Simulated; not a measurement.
# Phonon sideband

A model of a colour centre with displaced harmonic modes; the modes are chosen for illustration and stand for no material. The left panel shows three vibrations and how strongly an electronic transition excites each, the right one the spectrum that follows, at 0 K, 300 K and 600 K. The transition without any vibration lies at 2.966 eV (dashed).

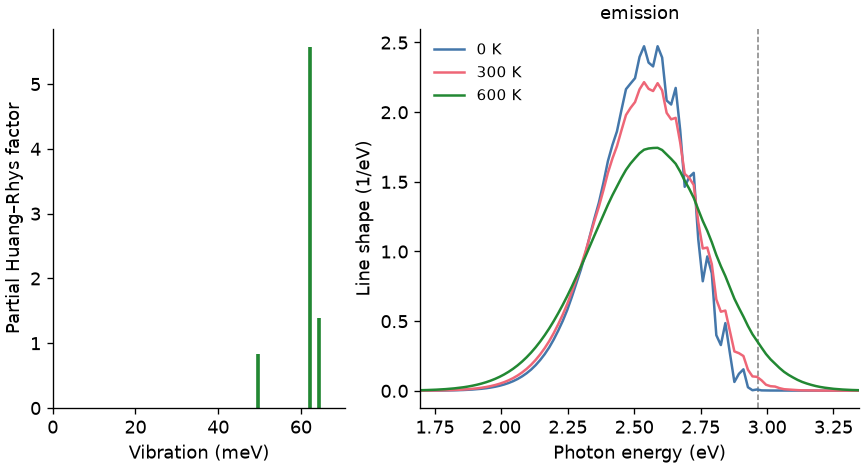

The Huang–Rhys factors add up to 7.79, the mean number of quanta that the transition leaves behind at low temperature. The mode at 62.1 meV carries the largest part of the relaxation energy, which is 0.48 eV in all. At absolute zero the zero-phonon line has a share exp(−7.79) = 0.00041 of the line shape, before the factor of the photon energy that emission and absorption add, so the spectrum is all sideband. From 0 K to 600 K the emission's width at half height goes from 357 to 527 meV.

Values given without a source come from calculations.

The run (sum-sidebands (post-processing)) took 0.49 s on 1 thread of Arm Neoverse N1, shared host.
